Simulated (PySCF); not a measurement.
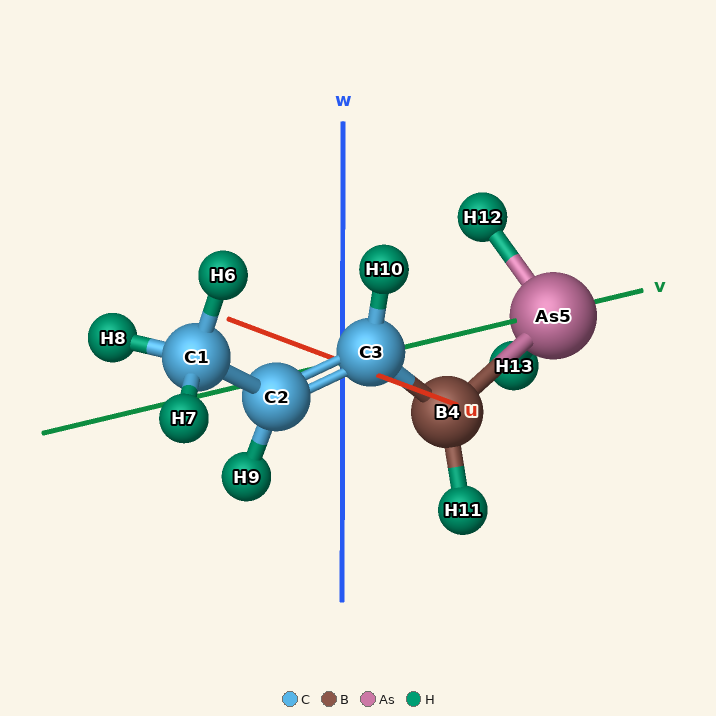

The lines u, v and w are the principal axes of the static dipole polarisability. Geometry: a distorted geometry made from a computed GFN2-xTB structure, not a minimum. Method: CAM-B3LYP/def2-SVPD (PySCF 2.14.0).

**Along which axis is the molecule most polarisable, and along which least?**

Most along v (close to the long direction C1···As5), least along u.

**Give the three principal values.**

u 69.8, v 134.5, w 78.0 bohr³; mean 94.1, anisotropy 61.0 bohr³.

Time and hardware: the TDDFT CAM-B3LYP/def2-SVPD run behind this (13 atoms in its input) took 44 s of wall time on one thread (processor not recorded).
